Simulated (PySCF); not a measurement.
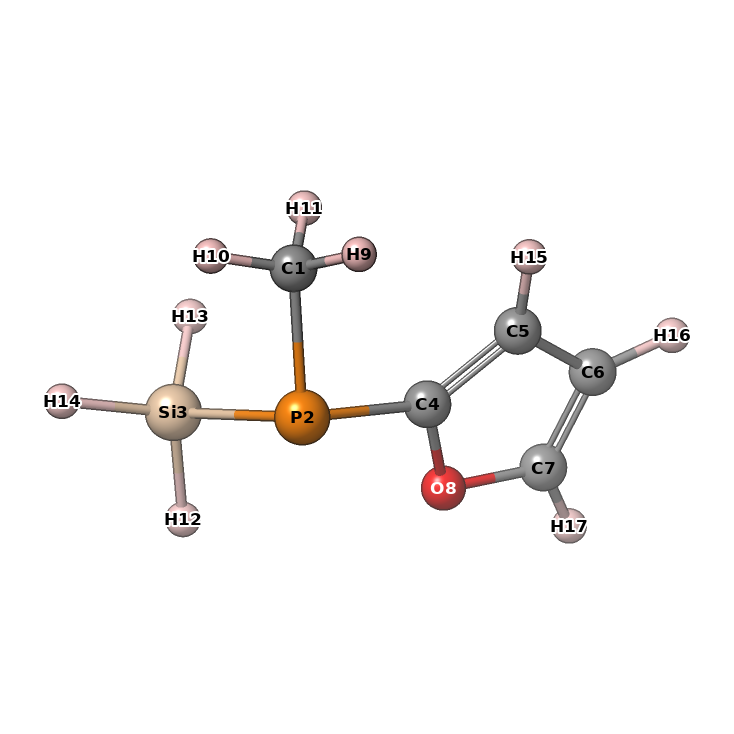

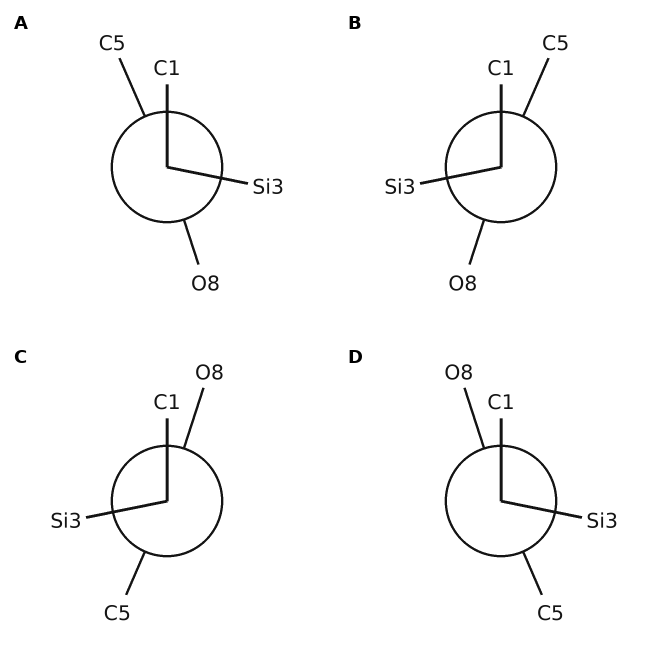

Atoms fade into the background with distance from the viewer. Bonds that would overlap in a projection are set slightly apart. Computed geometry: GFN2-xTB optimisation. No frequency run is at hand to confirm it as a minimum.

### Which Newman projection shows the view along P2–C4, with P2 in front?

B. The torsion angle Si3–P2–C4–O8 is −61°, synclinal (gauche).

Cost: the TDDFT CAM-B3LYP/def2-SVPD run behind this (17 atoms in its input) took 68 s on one thread (processor not recorded).
